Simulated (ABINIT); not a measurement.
Positron calculation of Sr2ScIr (part 1 of 2)

Sr2ScIr (P6/mmm, 4 atoms in the cell), computed with Kohn-Sham DFT of a periodic cell, LDA-PZ, JTH PAW LDA v2.0, no spin polarisation (ABINIT 10.8.3).

The structure was made by swapping elements on the sites of another compound; it need not be a known phase. The geometry was changed: volume scaled by 1.08.

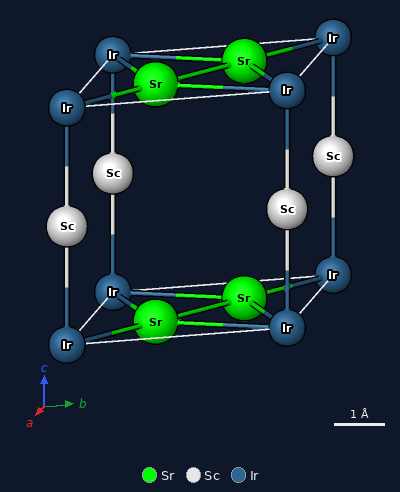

**Figure 1.** The input geometry (ball-and-stick view of the cell of the calculation, seen slightly off an axis). An atom can appear more than once, as a periodic image.

### Input file
```
ndtset 2

pp_dirpath "./"
pseudos "Sr.LDA_PW-JTH.xml, Sc.LDA_PW-JTH.xml, Ir.LDA_PW-JTH.xml"

acell 8.8679493232 8.8679493269 9.3113464327
rprim
     1.0000000000     0.0000000000     0.0000000000
    -0.4999999998     0.8660254039     0.0000000000
     0.0000000000     0.0000000000     1.0000000000
ntypat 3
znucl 38 21 77
natom 4
typat 1 1 2 3
chkprim 0
chksymtnons 0
tolsym 1.0e-6
xred
            1/3            2/3            0.0
            2/3            1/3            0.0
            0.0            0.0            1/2
            0.0            0.0            0.0

ecut 16.0
pawecutdg 32.0
pawovlp 30

ixc 2

nstep 80

iomode 3
prteig 0
prtebands 0
prtwf 0

kptopt1 1
ngkpt1 5 5 4
nshiftk1 1
shiftk1 0.0 0.0 0.0
nband1 28
occopt1 4
tsmear1 0.136 eV
tolvrs1 1.0e-10
prtden1 1

positron2 1
ixcpositron2 1
getden2 1
kptopt2 0
nkpt2 1
kpt2 0.0 0.0 0.0
nband2 1
occopt2 2
occ2 1.0
posocc2 1.0
toldfe2 1.0e-7
nline2 10
nnsclo2 2
optforces2 0
optstress2 0
prtden2 0
```

Hardware: 1 thread of Intel Xeon @ 2.50GHz (Skylake/Cascade Lake), 16 GiB of memory available, shared host.

Run as:
```bash
abinit run.abi > log 2>&1
```

### The program's output
```
.Version 10.8.3 of ABINIT
 DATASET    1 : space group P6/m m m (#191); Bravais hP (primitive hexag.)
================================================================================
 Values of the parameters that define the memory need for DATASET  1.
     intxc =       0    ionmov =       0      iscf =      17    lmnmax =      18
     lnmax =       6     mgfft =      36  mpssoang =       3    mqgrid =    3001
     natom =       4  nloc_mem =       2    nspden =       1   nspinor =       1
    nsppol =       1      nsym =      24    n1xccc =       1    ntypat =       3
    occopt =       4   xclevel =       1
       mpw =        1954          nfft =       36864          nkpt =          15
 PAW method is used; the additional fine FFT grid is defined by:
   mgfftf=        48    nfftf =    110592
================================================================================
================================================================================

 DATASET    2 : space group P6/m m m (#191); Bravais hP (primitive hexag.)
================================================================================
 Values of the parameters that define the memory need for DATASET  2.
     intxc =       0    ionmov =       0      iscf =      17    lmnmax =      18
     lnmax =       6     mgfft =      36  mpssoang =       3    mqgrid =    3001
     natom =       4  nloc_mem =       2    nspden =       1   nspinor =       1
    nsppol =       1      nsym =      24    n1xccc =       1    ntypat =       3
    occopt =       2   xclevel =       1
       mpw =         954          nfft =       36864          nkpt =           1
 PAW method is used; the additional fine FFT grid is defined by:
   mgfftf=        48    nfftf =    110592
================================================================================
================================================================================

--------------------------------------------------------------------------------
------------- Echo of variables that govern the present computation ------------
--------------------------------------------------------------------------------
 -outvars: echo values of preprocessed input variables --------
            acell      8.8679493232E+00  8.8679493269E+00  9.3113464327E+00 Bohr
              amu      8.76200000E+01  4.49559100E+01  1.92220000E+02
          chkprim           0
      chksymtnons           0
             ecut      1.60000000E+01 Hartree
           getden1          0
           getden2          1
              ixc           2
           jdtset        1    2
           kptopt1          1
           kptopt2          0
         kptrlatt        5    0    0      0    5    0      0    0    4
          kptrlen1     3.72453857E+01
          kptrlen2     3.00000000E+01
            natom           4
            nband1         28
            nband2          1
           ndtset           2
            ngfft          32      32      36
          ngfftdg          48      48      48
             nkpt1         15
             nkpt2          1
            nline1          4
            nline2         10
           nnsclo1          0
           nnsclo2          2
            nstep          80
             nsym          24
           ntypat           3
           occopt1          4
           occopt2          2
        optforces1          2
        optforces2          0
        optstress1          1
        optstress2          0
        pawecutdg      3.20000000E+01 Hartree
          pawovlp      3.0000000000E+01
         positron1          0
         positron2          1
           prtden1          1
           prtden2          0
        prtebands           0
           prteig           0
            prtwf           0
            rprim      1.0000000000E+00  0.0000000000E+00  0.0000000000E+00
                      -4.9999999980E-01  8.6602540390E-01  0.0000000000E+00
                       0.0000000000E+00  0.0000000000E+00  1.0000000000E+00
           shiftk1     0.00000000E+00  0.00000000E+00  0.00000000E+00
           shiftk2     5.00000000E-01  5.00000000E-01  5.00000000E-01
          spgroup         191
           toldfe1     0.00000000E+00 Hartree
           toldfe2     1.00000000E-07 Hartree
           tolsym      1.00000000E-06
           tolvrs1     1.00000000E-10
           tolvrs2     0.00000000E+00
           tsmear1     4.99790782E-03 Hartree
           tsmear2     1.00000000E-02 Hartree
            typat      1  1  2  3
           useylm           1
           xangst     -2.6956213547E-11  2.7093412434E+00  0.0000000000E+00
                       2.3463583430E+00  1.3546706217E+00  0.0000000000E+00
                       0.0000000000E+00  0.0000000000E+00  2.4636761658E+00
                       0.0000000000E+00  0.0000000000E+00  0.0000000000E+00
            xcart     -5.0939860995E-11  5.1199129317E+00  0.0000000000E+00
                       4.4339746616E+00  2.5599564659E+00  0.0000000000E+00
                       0.0000000000E+00  0.0000000000E+00  4.6556732163E+00
                       0.0000000000E+00  0.0000000000E+00  0.0000000000E+00
             xred      3.3333333333E-01  6.6666666667E-01  0.0000000000E+00
                       6.6666666667E-01  3.3333333333E-01  0.0000000000E+00
                       0.0000000000E+00  0.0000000000E+00  5.0000000000E-01
                       0.0000000000E+00  0.0000000000E+00  0.0000000000E+00
            znucl       38.00000   21.00000   77.00000

================================================================================

 chkinp: Checking input parameters for consistency, jdtset=   1.

 chkinp: Checking input parameters for consistency, jdtset=   2.

================================================================================
== DATASET  1 ==================================================================

--- !DatasetInfo
iteration_state: {dtset: 1, }
dimensions: {natom: 4, nkpt: 15, mband: 28, nsppol: 1, nspinor: 1, nspden: 1, mpw: 1954, }
cutoff_energies: {ecut:  16.0, pawecutdg:  32.0, }
electrons: {nelect:   4.60000000E+01, charge:   0.00000000E+00, occopt:   4.00000000E+00, tsmear:   4.99790782E-03, }
meta: {optdriver: 0, ionmov: 0, optcell: 0, iscf: 17, paral_kgb: 0, }
...

 Exchange-correlation functional for the present dataset will be:
  LDA: Perdew-Zunger-Ceperley-Alder - ixc=2
  J.P.Perdew and A.Zunger, PRB 23, 5048 (1981)

 Real(R)+Recip(G) space primitive vectors, cartesian coordinates (Bohr,Bohr^-1):
 R(1)=  8.8679493  0.0000000  0.0000000  G(1)=  0.1127656  0.0651053  0.0000000
 R(2)= -4.4339747  7.6798694  0.0000000  G(2)=  0.0000000  0.1302105  0.0000000
 R(3)=  0.0000000  0.0000000  9.3113464  G(3)=  0.0000000  0.0000000  0.1073959
 Unit cell volume ucvol=  6.3414639E+02 bohr^3
 Angles (23,13,12)=  9.00000000E+01  9.00000000E+01  1.20000000E+02 degrees

 Coarse grid specifications (used for wave-functions):

 getcut: wavevector=  0.0000  0.0000  0.0000  ngfft=  32  32  36
         ecut(hartree)=     16.000   => boxcut(ratio)=   2.00402

 Fine grid specifications (used for densities):

 getcut: wavevector=  0.0000  0.0000  0.0000  ngfft=  48  48  48
         ecut(hartree)=     32.000   => boxcut(ratio)=   2.02436

--- Pseudopotential description ------------------------------------------------
- pspini: atom type   1  psp file is ./Sr.LDA_PW-JTH.xml
 Pseudopotential format is: paw10
 basis_size (lnmax)=  6 (lmn_size= 18), orbitals=   0   0   1   1   2   2
 Spheres core radius: rc_sph= 2.20669967
 Shapefunction is SIN type: shapef(r)=[sin(pi*r/rshp)/(pi*r/rshp)]**2
 Radius for shape functions =  1.70850426
 Compensation charge density is not taken into account in XC energy/potential

- pspini: atom type   2  psp file is ./Sc.LDA_PW-JTH.xml
 Pseudopotential format is: paw10
 basis_size (lnmax)=  6 (lmn_size= 18), orbitals=   0   0   1   1   2   2
 Spheres core radius: rc_sph= 2.41050872
 Shapefunction is BESSEL type: shapef(r,l)=aa(1,l)*jl(q(1,l)*r)+aa(2,l)*jl(q(2,l)*r)
 Radius for shape functions =  2.10063212
 Compensation charge density is not taken into account in XC energy/potential

- pspini: atom type   3  psp file is ./Ir.LDA_PW-JTH.xml
 Pseudopotential format is: paw10
 basis_size (lnmax)=  6 (lmn_size= 18), orbitals=   0   0   1   1   2   2
 Spheres core radius: rc_sph= 2.51065676
 Shapefunction is SIN type: shapef(r)=[sin(pi*r/rshp)/(pi*r/rshp)]**2
 Radius for shape functions =  2.20407242
 Compensation charge density is not taken into account in XC energy/potential

   4.44085097E+03                                ecore*ucvol(ha*bohr**3)
--------------------------------------------------------------------------------

================================================================================

--- !BeginCycle
iteration_state: {dtset: 1, }
solver: {iscf: 17, nstep: 80, nline: 4, wfoptalg: 10, }
tolerances: {tolvrs: 1.00E-10, }
...

     iter   Etot(hartree)      deltaE(h)  residm     nres2
 ETOT  1  -184.74454708668    -1.847E+02 2.143E+00 1.682E+01
 ETOT  2  -186.88269297241    -2.138E+00 2.575E-01 2.677E+01
 ETOT  3  -186.70904049356     1.737E-01 5.315E-02 4.507E+00
 ETOT  4  -186.69898086041     1.006E-02 2.714E-02 2.186E+00
 ETOT  5  -186.68674332994     1.224E-02 4.802E-02 4.061E-01
 ETOT  6  -186.68488192687     1.861E-03 7.303E-03 1.682E-02
 ETOT  7  -186.68506339992    -1.815E-04 5.434E-03 4.296E-03
 ETOT  8  -186.68512514939    -6.175E-05 3.104E-03 3.007E-03
 ETOT  9  -186.68513456056    -9.411E-06 2.389E-03 6.783E-04
 ETOT 10  -186.68513720027    -2.640E-06 2.582E-03 1.824E-04
 ETOT 11  -186.68513867980    -1.480E-06 1.408E-03 2.244E-05
 ETOT 12  -186.68513917645    -4.966E-07 1.130E-03 8.204E-06
 ETOT 13  -186.68513937256    -1.961E-07 7.267E-04 8.790E-07
 ETOT 14  -186.68513944877    -7.621E-08 8.364E-04 2.822E-07
 ETOT 15  -186.68513946684    -1.807E-08 4.127E-04 2.436E-07
 ETOT 16  -186.68513947224    -5.403E-09 4.373E-04 1.471E-08
 ETOT 17  -186.68513947421    -1.974E-09 5.384E-04 2.284E-08
 ETOT 18  -186.68513947482    -6.031E-10 2.605E-04 5.578E-09
 ETOT 19  -186.68513947500    -1.855E-10 5.124E-04 1.504E-09
 ETOT 20  -186.68513947508    -7.915E-11 3.366E-04 9.267E-11

 At SCF step   20       nres2   =  9.27E-11 < tolvrs=  1.00E-10 =>converged.

 Cartesian components of stress tensor (hartree/bohr^3)
  sigma(1 1)= -1.03804294E-03  sigma(3 2)=  0.00000000E+00
  sigma(2 2)= -1.03804295E-03  sigma(3 1)=  0.00000000E+00
  sigma(3 3)= -3.10163170E-04  sigma(2 1)=  9.95430818E-14

--- !ResultsGS
iteration_state: {dtset: 1, }
comment   : Summary of ground state results
lattice_vectors:
- [  8.8679493,   0.0000000,   0.0000000, ]
- [ -4.4339747,   7.6798694,   0.0000000, ]
- [  0.0000000,   0.0000000,   9.3113464, ]
lattice_lengths: [   8.86795,    8.86795,    9.31135, ]
lattice_angles: [ 90.000,  90.000, 120.000, ] # degrees, (23, 13, 12)
lattice_volume:   6.3414639E+02
convergence: {deltae: -7.915E-11, res2:  9.267E-11, residm:  3.366E-04, diffor: null, }
etotal    :  -1.86685139E+02
entropy   :   0.00000000E+00
fermie    :   2.98576446E-01
cartesian_stress_tensor: # hartree/bohr^3
- [ -1.03804294E-03,   9.95430818E-14,   0.00000000E+00, ]
- [  9.95430818E-14,  -1.03804295E-03,   0.00000000E+00, ]
- [  0.00000000E+00,   0.00000000E+00,  -3.10163170E-04, ]
pressure_GPa:   2.3402E+01
xred      :
- [  3.3333E-01,   6.6667E-01,   0.0000E+00, Sr]
- [  6.6667E-01,   3.3333E-01,   0.0000E+00, Sr]
- [  0.0000E+00,   0.0000E+00,   5.0000E-01, Sc]
- [  0.0000E+00,   0.0000E+00,   0.0000E+00, Ir]
cartesian_forces: # hartree/bohr
- [  3.64365441E-28,   2.10366485E-28,  -0.00000000E+00, ]
- [ -1.21455147E-28,  -7.01221618E-29,  -0.00000000E+00, ]
- [ -1.21455147E-28,  -7.01221618E-29,  -0.00000000E+00, ]
- [ -1.21455147E-28,  -7.01221618E-29,  -0.00000000E+00, ]
force_length_stats: {min:   1.40244324E-28, max:   4.20732971E-28, mean:   2.10366486E-28, }
...

 Integrated electronic density in atomic spheres:
 ------------------------------------------------
 Atom  Sphere_radius  Integrated_density
    1        2.20670          7.51213520
    2        2.20670          7.51213520
    3        2.41051          9.26972833
    4        2.51066         13.99147251

================================================================================

 ----iterations are completed or convergence reached----

 Mean square residual over all n,k,spin=   13.359E-07; max=  33.656E-05
 reduced coordinates (array xred) for    4 atoms
       0.333333333333      0.666666666667      0.000000000000
       0.666666666667      0.333333333333      0.000000000000
       0.000000000000      0.000000000000      0.500000000000
       0.000000000000      0.000000000000      0.000000000000
 rms dE/dt=  1.2437E-27; max dE/dt=  0.0000E+00; dE/dt below (all hartree)
    1      -0.000000000000      0.000000000000      0.000000000000
    2       0.000000000000      0.000000000000      0.000000000000
    3       0.000000000000      0.000000000000      0.000000000000
    4       0.000000000000      0.000000000000      0.000000000000

 cartesian coordinates (angstrom) at end:
    1     -0.00000000002696     2.70934124344044     0.00000000000000
    2      2.34635834303479     1.35467062172022     0.00000000000000
    3      0.00000000000000     0.00000000000000     2.46367616583251
    4      0.00000000000000     0.00000000000000     0.00000000000000
```

The ABINIT run behind this (4 atoms in its input) needed 66 s (wall time) on one thread of Intel Xeon Platinum 8259CL (Skylake/Cascade Lake). The machine was shared with other jobs, which can slow a run.
